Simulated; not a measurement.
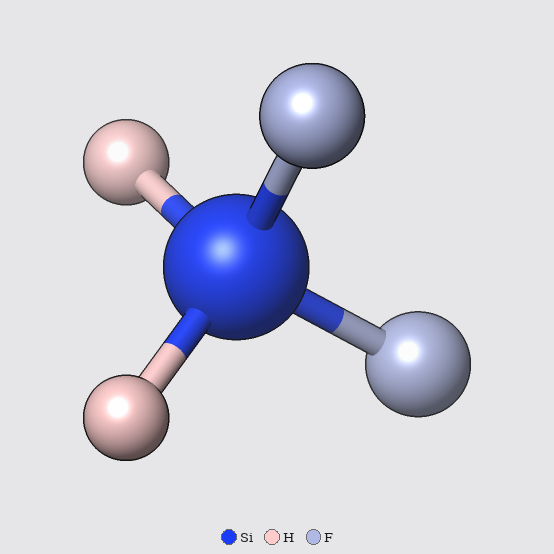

Figure made from data computed with an electronic-structure code.

Every bond is drawn as one stick, whatever its order.

Identify the structure.

Formula F2H2Si. This geometry has C2v symmetry. Coordination: 1 Si tetrahedral.

Time and hardware: the PBE0-D4/def2-TZVP relaxation behind this (5 atoms in its input) needed 1.9 s (wall time) on 4 threads of AMD EPYC 9R45. The host was shared, and the program was a development build.
